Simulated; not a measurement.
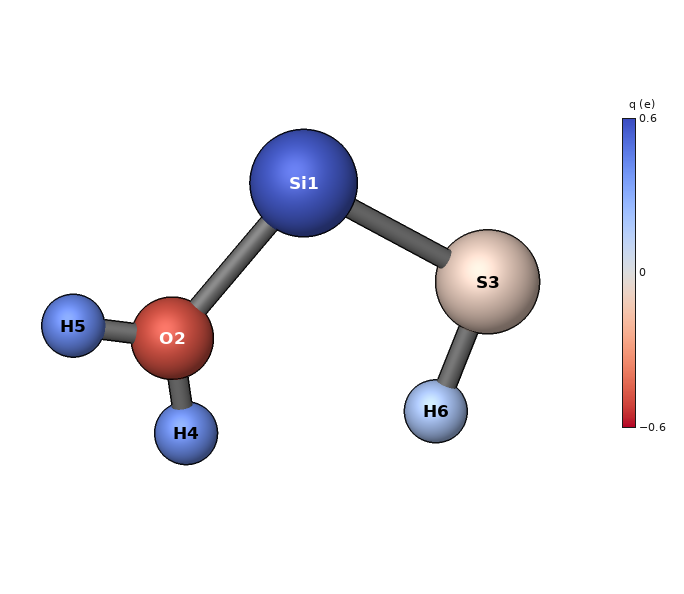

Atoms are coloured by their Mulliken charges. The species has charge +1 and is a spin singlet. The computed structure is the end point of a PBE0-D4/def2-TZVP optimisation. No frequency run is at hand to confirm it as a minimum. Level of theory: RKS PBE0-D4/def2-TZVP.

Q: Which atom carries the highest charge (most positive or least negative)?

A: Si1 (0.56 e).

Q: And the lowest?

A: O2 (−0.48 e).

Give the Mulliken charges atom by atom.

```json
{"atom": "Si1", "value (e)": "0.56"}
{"atom": "O2", "value (e)": "−0.48"}
{"atom": "S3", "value (e)": "−0.09"}
{"atom": "H4", "value (e)": "0.40"}
{"atom": "H5", "value (e)": "0.42"}
{"atom": "H6", "value (e)": "0.18"}
```

Mulliken values depend strongly on the basis set and can even reverse the polarity of a bond.

Cost: the PBE0-D4/def2-TZVP run behind this (6 atoms in its input) took 16 s of wall time on 2 threads of Arm Neoverse V2. The host was shared with other jobs. The program was a development build.
